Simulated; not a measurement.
# Manganese, diamond: HSE06 at the PBE geometry

Aim: see what exact exchange does to the levels and moments, and what it costs. The geometry was relaxed under PBE beforehand and is kept. Exact exchange is dear, so the k-mesh is coarse, and PBE is run on the same mesh for comparison.

Method: DFT, plane waves (420 eV) with PBE-made PAW files, scalar-relativistic; functionals as named at each step.

### Step 1. Starting point

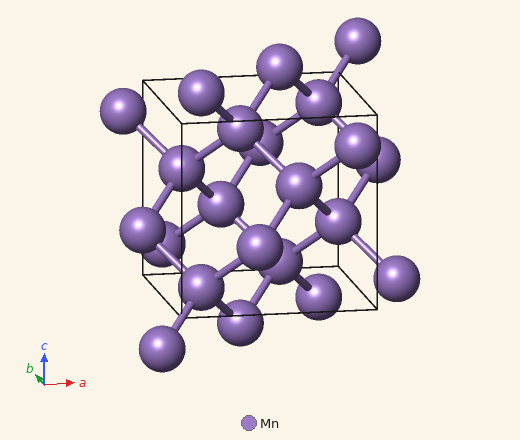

The structure, seen slightly off an axis (manganese light purple). The conventional cell is drawn; the run uses a primitive one. Any atoms on the faces are drawn again on the opposite ones, and bonded neighbours outside are added.

Structure file:

```
CELL_PARAMETERS angstrom
0.00000 2.47576 2.47576
2.47576 0.00000 2.47576
2.47576 2.47576 0.00000
ATOMIC_POSITIONS crystal
Mn 0.12500 0.12500 0.12500
Mn 0.87500 0.87500 0.87500
```

Starting moments (μB): +1.51, -1.51.

### Step 2. PBE on the coarse mesh

The run with PBE.

File input.yaml:

```yaml
crystal:
  lattice:
    - [0.0, 2.4757615563, 2.4757615563]
    - [2.4757615563, 0.0, 2.4757615563]
    - [2.4757615563, 2.4757615563, 0.0]
  atoms:
    - { symbol: Mn, position: [0.125, 0.125, 0.125], spin: 1.509 }
    - { symbol: Mn, position: [0.875, 0.875, 0.875], spin: -1.509 }
hamiltonian:
  xc: pbe
  pseudopotentials:
    kind: paw
    paw:
      Mn: "pseudopotentials/Mn.paw"
basis:
  ecutwfc: 420
  fft_grid_basis: typed
kpoints:
  mp_grid: { grid: [6, 6, 6], shift: [0, 0, 0] }
magnetization:
  spin_polarized: true
scf:
  occupations: { method: fermi_dirac, width: 0.1 }
```

Command:

```console
$ dft run input.yaml --threads 4 --pin off --max-ram 8192MiB --backend cpu --events-out ev --progress --plain --runs-dir out
```

Output (excerpt; [...] marks lines left out):

```text
Warning: RAYON_NUM_THREADS=4 ignored (pool sized by the plan → 4); use --threads N
[...]
Pseudopotentials: kind: paw
Pseudopotential: Mn, paw, valence charge 15, recommended cutoff 420 eV (normal), <dir>
Functional definition: PBE
[...]
Crystal: 2 atoms, lattice volume = 30.350 Å³
Basis set: ecut = 420 eV, 609 PW (Γ)
Bands: 21, of which v1, the nominal top of the filled ones, is band 15 counted from 1 (14 counted from 0)
Symmetry: 24 space group operations
Space group: F-43m (ITA 216), of the structure as read, at distance tolerance 3.1e-5 Å
Magnetic group: BNS 227.130 (UNI 1632), of the structure as read, at distance tolerance 3.1e-5 Å
k-points: 16 of 216 (time reversal used)
[...]
Starting moments: Σ|m| = 3.018 μB on 2 of 2 sites
Starting magnetic order: antiferromagnet; an inversion exchanges its spin sublattices: spin-degenerate at every k-point
[...]
SCF iter   1: F=—  HF=-7792.522458 eV  |F-HF|=—  |Δ(HF+E_count)|=         —  Δρ=4.18e-2 (↑4.18e-2 ↓4.18e-2)  dr2=9.32e-1  dr2_m=4.09e-2  M=0.000 μB ∫|m|=3.046 μB  β_m=0.30  ethr=3.09e-3  ⟨swp⟩=1.0  Hψ=3480  notcnv=0
[...]
SCF iter  11: F=-7794.999578 eV  HF=-7794.999578 eV  |F-HF|=6.29e-9  |Δ(HF+E_count)|=   2.03e-8  Δρ=2.82e-6 (↑2.76e-6 ↓2.82e-6)  dr2=8.00e-9  dr2_m=3.11e-11  M=-0.000 μB ∫|m|=3.394 μB  ethr=6.43e-11  ⟨swp⟩=1.2  Hψ=1736  notcnv=0
[...]
SCF converged after 11 iterations
Magnetization: -0.0000 μB (15.0000 up, 15.0000 down)
Absolute magnetization: 3.3940 μB (∫|ρ↑−ρ↓|, with the PAW one-centre terms)
Spin contamination: 0.9153 ħ² per cell (⟨S²⟩ above its minimum at these occupations)
Per-site moments (μB) at R_I (Å): [(1.5089501839371982, 0.8844298656058379), (-1.5089504021908813, 0.8844298656058379)]
Free energy (F): -7794.999578 eV
[...]
E sigma→0 (E₀):  -7794.979598 eV
Entropy (-TS):   -0.039960 eV (-19.980 meV/atom)
Fermi energy:    13.343076 eV
[...]
```

Run time: 1.3 s. Hardware: 4 threads of Arm Neoverse V1, shared host; peak memory 0.3 GiB.

### Step 3. HSE06 on the coarse mesh

The run with HSE06.

input.yaml, as its differences from that of step 2:

```diff
@@ -9,3 +9,3 @@
 hamiltonian:
-  xc: pbe
+  xc: hse06
   pseudopotentials:
```

Command:

```console
$ dft run input.yaml --threads 4 --pin off --max-ram 8192MiB --backend cpu --events-out ev --progress --plain --runs-dir out
```

Output (excerpt; [...] marks lines left out):

```text
Warning: RAYON_NUM_THREADS=4 ignored (pool sized by the plan → 4); use --threads N
[...]
[... 2 set-up lines as earlier in the session ...]
Functional definition: HSE06
[...]
Crystal: 2 atoms, lattice volume = 30.350 Å³
Basis set: ecut = 420 eV, 609 PW (Γ)
Bands: 21, of which v1, the nominal top of the filled ones, is band 15 counted from 1 (14 counted from 0)
[... 2 set-up lines as earlier in the session ...]
Magnetic group: BNS 227.130 (UNI 1632), of the structure as read, at distance tolerance 3.1e-5 Å
k-points: 16 of 216 (time reversal used)
[...]
Starting moments: Σ|m| = 3.018 μB on 2 of 2 sites
Starting magnetic order: antiferromagnet; an inversion exchanges its spin sublattices: spin-degenerate at every k-point
[...]
hybrid SCF converged: 3 outer / 20 inner (+19 warm-up), last move |dexx| = 6.65e-6 eV, tail = 3.08e-7 eV
Magnetization: -0.0000 μB (15.0000 up, 15.0000 down)
Absolute magnetization: 6.9918 μB (∫|ρ↑−ρ↓|, with the PAW one-centre terms)
Spin contamination: 3.0678 ħ² per cell (⟨S²⟩ above its minimum at these occupations)
Per-site moments (μB) at R_I (Å): [(3.1149825041402663, 0.8844298656058379), (-3.1149881625136384, 0.8844298656058379)]
Free energy (F): -7791.810345 eV
Frozen-core exchange: fock
[...]
E sigma→0 (E₀):  -7791.800128 eV
Entropy (-TS):   -0.020434 eV (-10.217 meV/atom)
Fermi energy:    14.564020 eV
[...]
--- Band table (eV; the first three rows and the last of 32) ---
  k-point 0 ↑: bands = ["-73.3197", "-68.7180", "-40.6651", "-40.6651", "-40.6651", "-35.6821", "-35.6821", "-35.6821", "5.6924", "8.9078", "8.9078", "8.9276", "8.9276", "8.9276", "14.9758", "14.9758", "14.9758", "17.5079", "17.5079"]
[...]
  guard bands above this table: 2 of the run's 21 bands. The solve was not asked for them (output.publish_guard_bands: true or output.eigenvalues: true publishes all)
```

Run time: 14 s. Hardware: 4 threads of Arm Neoverse V1, shared host; peak memory 0.92 GiB.

### Step 4. Side by side

```
functional               gap on the mesh  Fermi energy (eV)                             magnetic state  SCF cycles  exchange loops  CPU time
       PBE  none (levels filled in part)             13.343  antiferromagnetic, up to 1.51 μB per atom          11               -     4.1 s
     HSE06  none (levels filled in part)             14.564  antiferromagnetic, up to 3.11 μB per atom          39               3      49 s
```

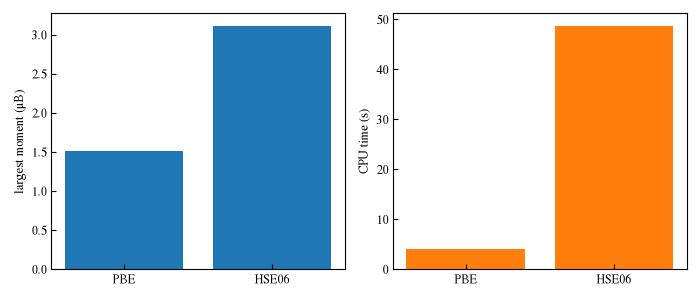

Largest moment and CPU time by functional.

### Step 5. What came out

| quantity | value |
| --- | --- |
| PBE: gap | none (levels filled in part) |
| PBE: magnetic state | antiferromagnetic, up to 1.51 μB per atom |
| HSE06: gap | none (levels filled in part) |
| HSE06: magnetic state | antiferromagnetic, up to 3.11 μB per atom |
| HSE06: SCF cycles, exchange loops | 39, 3 |
| HSE06: CPU time over that of PBE | 12 |

Both PBE and HSE06 leave levels filled in part. Moments change from 1.51 μB to 3.11 μB at most; exact exchange favours larger moments in itinerant magnets. HSE06 cost 12 times the CPU time of PBE. The exchange operator of HSE06 was renewed in 3 outer loops. Absolute energies differ from functional to functional, by eV per atom at times, and say nothing by themselves.
